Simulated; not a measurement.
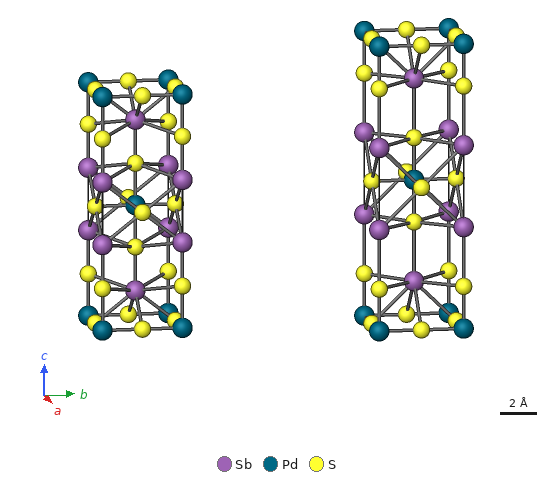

Two geometries of solid Sb$_{2}$PdS$_{4}$ (built on the K2MgH4-139 type type), drawn at one scale. One is the start of a relaxation, the other its converged end. Style: ball-and-stick. Shown: the conventional cell (2 times the calculation's cell), slightly off an axis. Lengths and directions refer to the drawn axes.

Computed with an electronic-structure code, DFT, PBEsol, plane waves, PAW. Set-up: plane-wave cutoff 420 eV; k-point mesh 6 × 6 × 6; occupations fermi dirac; smearing width 0.03 eV; no spin polarisation; cell and atoms relaxed; force threshold 0.01 eV/Å; at most 120 steps.

Question: Which of the two is the end point?

Answer: The left one is the relaxed one. After 8 accepted moves (9 points after the start) the energy has fallen by 3.433 eV per cell of the calculation. The largest force component goes from 1.2 to 0.0014 eV/Å. The pressure goes from −11.70 to −0.01 GPa. At 1 point the geometry stayed and the basis and grid were re-selected for the new cell (energy shift of 5.8 meV per cell of the calculation at most each time). The largest moves relative to the cell, 0.42 Å, are those of S atoms. By element the largest moves are S 0.42 Å, Sb 0.13 Å. Pd stays in place. The volume changes by −26.4 %, with a = b 4.880 → 4.625 Å (−5.2 %), c 16.498 → 13.527 Å (−18.0 %). Near-neighbour distances that change, for instance: S–Sb 3.432 → 2.526 Å, S–Sb 3.405 → 2.938 Å, Pd–S 2.440 → 2.313 Å, S–Sb 3.451 → 3.327 Å. The space group stays I4/mmm (No. 139).

Time and hardware: the PBEsol relaxation behind this (7 atoms in its input) took 76 s of wall time on 4 threads of AMD EPYC (Zen 3), with a peak memory of 0.71 GiB. The command was `dft run input.yaml --threads 4 --pin off --max-ram 4608MiB --backend cpu --events-out ev --progress --plain --runs-dir out`. The host was shared, so the time is rough. The program was a development build.
